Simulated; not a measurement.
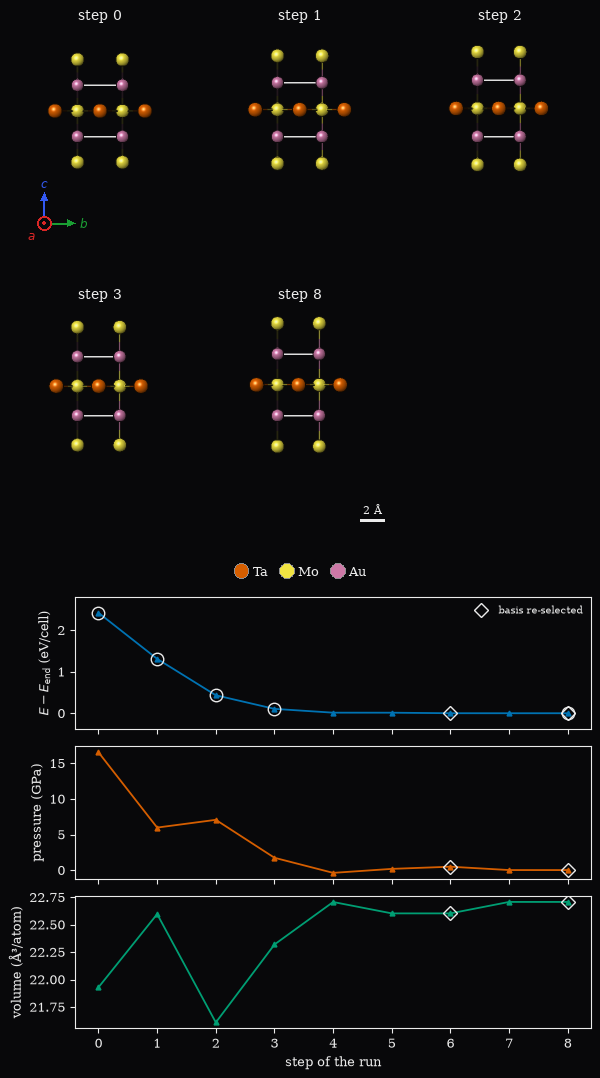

Frames of a relaxation of a crystal of TaMoAu (a generated structure, set up in P4/mmm) (coarse preliminary run), marked on the history of the run. Style: ball-and-stick. Shown: the cell of the calculation, along the a axis.

The calculation used DFT PBE, scalar-relativistic, plane waves, PAW. (plane-wave cutoff 420 eV; k-point mesh 4 × 4 × 4; occupations gaussian; smearing width 0.1 eV; no spin polarisation; cell and atoms relaxed; force threshold 0.04 eV/Å; at most 70 steps)

Question: Describe the path.

Answer: No atom moves by more than 0.005 Å relative to the cell. The drawn cell changes as follows: a = b 3.862 → 3.591 Å (−7.0 %), c 4.411 → 5.282 Å (+19.8 %); the volume changes by +3.5 %. Some distances before and after: Au–Mo 2.205 → 2.641 Å, Mo–Ta 2.731 → 2.539 Å. The space group stays P4/mmm (No. 123). Over 6 accepted moves (8 points after the start) the energy falls by 2.418 eV per cell of the calculation. All forces vanish by symmetry, so only the cell relaxes. The pressure goes from 16.53 to 0.02 GPa. The SCF was repeated twice at an unchanged geometry on a basis and grid sized afresh for the cell, which shifted the energy by 12.4 meV per cell of the calculation at most. Cost: 18 s on 1 thread of Arm Neoverse V2 (shared host), peak memory 0.36 GiB. Energy changes below include the shifts from bases selected anew. From step 0 to 1: volume +3.0 %, energy −1.109 eV per cell of the calculation. From step 1 to 2: volume −4.4 %, energy −0.876 eV per cell of the calculation. From step 2 to 3: volume +3.3 %, energy −0.328 eV per cell of the calculation. From step 3 to 8: volume +1.7 %, energy −0.105 eV per cell of the calculation.

```csv
step,"E − E(0), meV/atom","pressure, GPa","volume, Å³/atom",note
0,0.00,16.53,21.929,
1,-369.69,5.98,22.596,
2,-661.85,7.07,21.609,
3,-771.05,1.74,22.319,
4,-801.54,-0.37,22.706,
5,-801.76,0.18,22.603,
6,-805.88,0.49,22.603,"same geometry, new basis"
7,-806.10,0.02,22.707,
8,-806.13,0.02,22.707,"same geometry, new basis"
```

Limits of the set-up: the k-point mesh may be coarse for a cell with partly filled bands.
